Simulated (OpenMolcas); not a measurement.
**HF/ANO-R3 (DKH1, RICD fitting) run of Br2 (bromine)**

What is the vertical singlet–triplet gap of Br2 (bromine) at HF/ANO-R3 (DKH1, RICD fitting)? 

Program for the calculation: OpenMolcas 26.06.

### 1 The system as given

Br2: 2 atoms, total charge 0, spin state singlet. As SMILES, `BrBr`. The coordinates come from a GFN2-xTB relaxation.

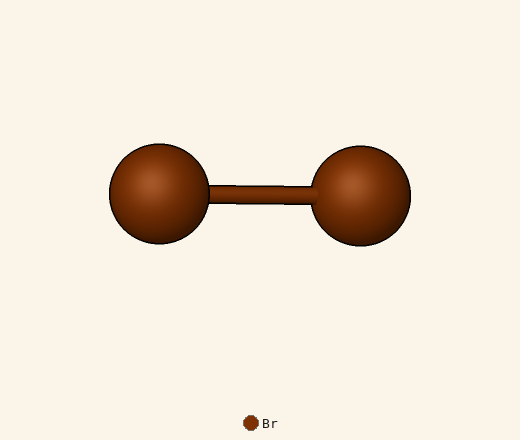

The structure, seen from a chosen angle (bromine brown).

### 2 A single-point energy at HF/ANO-R3 (DKH1, RICD fitting)

The input, job.inp:

```
* Br2 Hartree-Fock

&GATEWAY
  Coord
  2
  bohr
  Br     1.83893029    -0.61499247     0.94219855
  Br    -1.83893029     0.61499247    -0.94219855
  Basis
  ANO-R3
  Group
  NoSym
  RICD

&SEWARD
  Relativistic
  R01O00
  Expert

&SCF
  PrOrbitals
  0
```

On the command line:

```sh
export MOLCAS_MEM=1860
pymolcas job.inp > job.log
```

Log:

```text
--- Start Module: gateway ---

                                              &GATEWAY

                       available to each process: 1.9 GB of memory, 1 thread

++    Symmetry information:
      ---------------------

                    Character Table for C1

                             E
                    a        1  x, y, xy, Rz, z, xz, Ry, yz, Rx, I
--

++    Basis set information:
      ----------------------

      Basis set label: BR.ANO-R...7S6P5D4F2G.

      Electronic valence basis set:
      ------------------
      Associated Effective Charge  35.000000 au
      Associated Actual Charge     35.000000 au
      Nuclear Model: Finite nucleus - Gaussian distribution
        Gaussian exponent, Xi/bohr**(-2):  2.43055E+08

      Shell  nPrim  nBasis  Cartesian Spherical Contaminant
         s      21       7        X
         p      15       6        X
         d       9       5                 X
         f       7       4                 X
         g       5       2                 X
--

++    Molecular structure info:
      -------------------------

                    ************************************************
                    **** Cartesian Coordinates / bohr, angstrom ****
                    ************************************************

     Center  Label                x              y              z                     x              y              z
        1      BR1              1.838930      -0.614992       0.942199              0.973120      -0.325440       0.498590
        2      BR2             -1.838930       0.614992      -0.942199             -0.973120       0.325440      -0.498590
--

            Nuclear Potential Energy            284.11283855 au

--- Stop Module: gateway /rc=_RC_ALL_IS_WELL_ ---
--- Module gateway spent 8 seconds ---

--- Start Module: seward ---

                                              &SEWARD

                       available to each process: 1.9 GB of memory, 1 thread

 ###############################################################################
 ###    WARNING:  EXPERT option is ON!                                       ###
 ###############################################################################
               SEWARD will generate:
                  Multipole Moment integrals up to order  2
                  Kinetic Energy integrals
                  Nuclear Attraction integrals (finite nuclei - Gaussian type)
                  One-Electron Hamiltonian integrals
                  Velocity integrals
                  Relativistic Douglas-Kroll-Hess integrals:
                    - Parametrization         : OPT
                    - DKH order of Hamiltonian: 1
                    - DKH order of Properties : 0
                         - multipole moment operators
                         - electric potential operators
                         - contact operators
                  Orbital angular momentum around ( -0.0000   0.0000  -0.0000 )
                  Velocity quadrupole around ( -0.0000   0.0000  -0.0000 )
                  Atomic mean-field integrals
                  RI decomposed two-electron repulsion integrals stored Cholesky style
                   - acCD auxiliary basis
                   - CD Threshold:   1.00E-04

                   Integrals are discarded if absolute value <: 1.00E-14
                   Integral cutoff threshold is set to       <: 1.00E-16

            Nuclear Potential Energy            284.11283855 au

      Basis set specifications :
      Symmetry species         a
      Basis functions          192

 Post_2Center_RI
 Detected lin. dependences in the auxiliary basis.
 # of AuxBas before l. d. removal:   2868
 # of AuxBas after  l. d. removal:   2754

--- Stop Module: seward /rc=_RC_ALL_IS_WELL_ ---
--- Module seward spent 33 seconds ---

--- Start Module: scf ---

                                                &SCF

                       available to each process: 1.9 GB of memory, 1 thread

++    Input section:
      --------------

      Header of the integral files:

      Cartesian coordinates in angstrom:
      -----------------------------------------------------
      No.  Label        X            Y            Z
      -----------------------------------------------------
       1   BR1        0.97312000  -0.32544000   0.49859000
       2   BR2       -0.97312000   0.32544000  -0.49859000
      -----------------------------------------------------
      Nuclear repulsion energy =  284.11283855
--

++    Orbital specifications:
      -----------------------

      Symmetry species               1
                                     a
      Frozen orbitals                0
      Occupied orbitals             35
      Secondary orbitals           157
      Deleted orbitals               0
      Total number of orbitals     192
      Number of basis functions    192
--

      Molecular charge                           0.000

++    Optimization specifications:
      ----------------------------

      SCF Algorithm: LK-RI/DF
      LK screening threshold:                     4.50E-02
      Local-Exchange (LK) algorithm.
       - the density matrix is decomposed
      The actual AO density is used
      Number of density matrices in core                 5
      Maximum number of NDDO SCF iterations            400
      Maximum number of HF SCF iterations              400
      Threshold for SCF energy change             1.00E-09
      Threshold for density matrix                1.00E-04
      Threshold for Fock matrix                   1.50E-04
      Threshold for linear dependence             1.00E-09
      Threshold at which DIIS is turned on        1.50E-01
      Maximum depth in the DIIS procedure                5
      Maximum depth in the BFGS Hessian update          30
      Threshold at which QNR/C2DIIS is turned on  7.50E-02
      Threshold for Norm(delta) (QNR/C2DIIS)      1.00E-03
      All orbitals punched on: SCFORB
--

      Input vectors read from INPORB
      Orbital file label: *Guess orbitals

++ Convergence information
                                   SCF        iterations: Energy and convergence statistics

Iter     Tot. SCF        One-elec.       Two-elec.     Energy      Max Dij or  Max Fij      DNorm      TNorm      AccCon     Time
         Energy          Energy          Energy        Change      Delta Norm                                                in Sec.

 The total and one-electron energies are shifted by a value of      5000. a.u.

   1  -222.793428851 -2823.433306212  2316.527038813   0.00E+00    1.96E-01*   4.40E-01*    1.20E+01   6.85E+02   None         2.
   2  -222.896622869 -2829.825719682  2322.816258264  -1.03E-01*   5.78E-02*   3.16E-02*    1.20E+01   6.86E+02   EDIIS        2.
   3  -222.905682823 -2825.921200225  2318.902678854  -9.06E-03*   2.04E-02*   1.18E-02*    1.20E+01   6.85E+02   c2DIIS       2.
   4  -222.909298828 -2827.505434749  2320.483297373  -3.62E-03*   5.74E-03*   3.05E-03*    1.20E+01   6.85E+02   QNRc2DIIS    2.
   5  -222.909382807 -2827.342430072  2320.320208717  -8.40E-05*   3.59E-03*   1.25E-03*    1.20E+01   6.85E+02   QNRc2DIIS    2.
   6  -222.909394520 -2827.453021932  2320.430788864  -1.17E-05*   4.96E-04    4.52E-04*    1.20E+01   6.85E+02   QNRc2DIIS    2.
   7  -222.909395875 -2827.394946091  2320.372711667  -1.36E-06*   8.44E-05    2.10E-05     1.20E+01   6.85E+02   QNRc2DIIS    3.
   8  -222.909395886 -2827.396391860  2320.374157426  -1.10E-08*   6.07E-06    4.11E-06     1.20E+01   6.85E+02   QNRc2DIIS    3.
   9  -222.909395886 -2827.396330517  2320.374096083  -1.46E-10    2.04E-06    1.49E-06     1.20E+01   6.85E+02   QNRc2DIIS    3.

       Convergence after   9 Iterations
--

 *****************************************************************************************************************************
 *                                             SCF/KS-DFT Program, Final results                                             *
 *                                                       Final Results                                                       *
 *****************************************************************************************************************************

::    Total SCF energy                              -5222.9093958862
      One-electron energy                           -7827.3963305173
      Two-electron energy                            2320.3740960827
      Nuclear repulsion energy                        284.1128385484
      Kinetic energy (interpolated)                  5574.9663778294
      Virial theorem                                    0.9368503847
      Total spin, S(S+1)                                0.0000000000
      Total spin, S                                     0.0000000000
      Max non-diagonal density matrix element           0.0000029221
      Max non-diagonal Fock matrix element              0.0000000582

      No orbitals printed

++    Molecular charges:
      ------------------

      Mulliken charges per centre
      ---------------------------

                BR1     BR2
      Total   35.0000 35.0000

      N-E     -0.0000  0.0000

      Total electronic charge=   70.000000

      Total            charge=   -0.000000
--

++    Static properties:
      ------------------

      LoProp Charges per center

                   BR1      BR2
      Nuclear     35.0000  35.0000
      Electronic -35.0000 -35.0000

      Total       -0.0000   0.0000
--

++    Natural Bond Order analysis
      ---------------------------
      Based on LoProp computed density
      -------------------------------------------------------------------------------------
      Atom A       Atom B       Bond Order
      -------------------------------------------------------------------------------------
      NBO located      1.014 non-bonded electrons on atom BR1
      NBO located      1.000 non-bonded electrons on atom BR1
      NBO located      1.000 non-bonded electrons on atom BR1
      NBO located      1.000 non-bonded electrons on atom BR1
      NBO located      1.000 non-bonded electrons on atom BR1
      NBO located      1.000 non-bonded electrons on atom BR1
      NBO located      1.000 non-bonded electrons on atom BR1
      NBO located      1.000 non-bonded electrons on atom BR1
      NBO located      1.000 non-bonded electrons on atom BR1
      NBO located      1.000 non-bonded electrons on atom BR1
      NBO located      1.000 non-bonded electrons on atom BR1
      NBO located      1.000 non-bonded electrons on atom BR1
      NBO located      1.000 non-bonded electrons on atom BR1
      NBO located      1.000 non-bonded electrons on atom BR1
      NBO located      1.000 non-bonded electrons on atom BR1
      NBO located      1.014 non-bonded electrons on atom BR2
      NBO located      1.000 non-bonded electrons on atom BR2
      NBO located      1.000 non-bonded electrons on atom BR2
      NBO located      1.000 non-bonded electrons on atom BR2
      NBO located      1.000 non-bonded electrons on atom BR2
      NBO located      1.000 non-bonded electrons on atom BR2
      NBO located      1.000 non-bonded electrons on atom BR2
      NBO located      1.000 non-bonded electrons on atom BR2
      NBO located      1.000 non-bonded electrons on atom BR2
      NBO located      1.000 non-bonded electrons on atom BR2
      NBO located      1.000 non-bonded electrons on atom BR2
      NBO located      1.000 non-bonded electrons on atom BR2
      NBO located      1.000 non-bonded electrons on atom BR2
      NBO located      1.000 non-bonded electrons on atom BR2
      NBO located      1.000 non-bonded electrons on atom BR2
      The remaining    5.113 electrons are to be considered as diffuse
--

++    Molecular properties:
      ---------------------

      Charge (e):
                      =   -0.0000
      Dipole Moment (debye):
      Origin of the operator (angstrom)=   -0.0000    0.0000   -0.0000
                   X= -2.5369E-12               Y=  1.0496E-09               Z= -1.8741E-10           Total=  1.0662E-09
      Quadrupole Moment (debye*angstrom):
      Origin of the operator (angstrom)=   -0.0000    0.0000   -0.0000
                  XX= -3.3475E+01              XY= -1.1693E+00              XZ=  1.7914E+00              YY= -3.6580E+01
                  YZ= -5.9911E-01              ZZ= -3.6053E+01
      In traceless form (debye*angstrom)
                  XX=  2.8420E+00              XY= -1.7540E+00              XZ=  2.6872E+00              YY= -1.8161E+00
                  YZ= -8.9866E-01              ZZ= -1.0259E+00
--

--- Stop Module: scf /rc=_RC_ALL_IS_WELL_ ---
--- Module scf spent 23 seconds ---

.##################.
.# Happy landing! #.
.##################.

    Timing: Wall=65.31 User=63.19 System=2.11
```

It took 66 s on 1 thread of Arm Neoverse V1, shared host; peak memory 0.46 GiB.

(Part 1 of 2 ends here.)
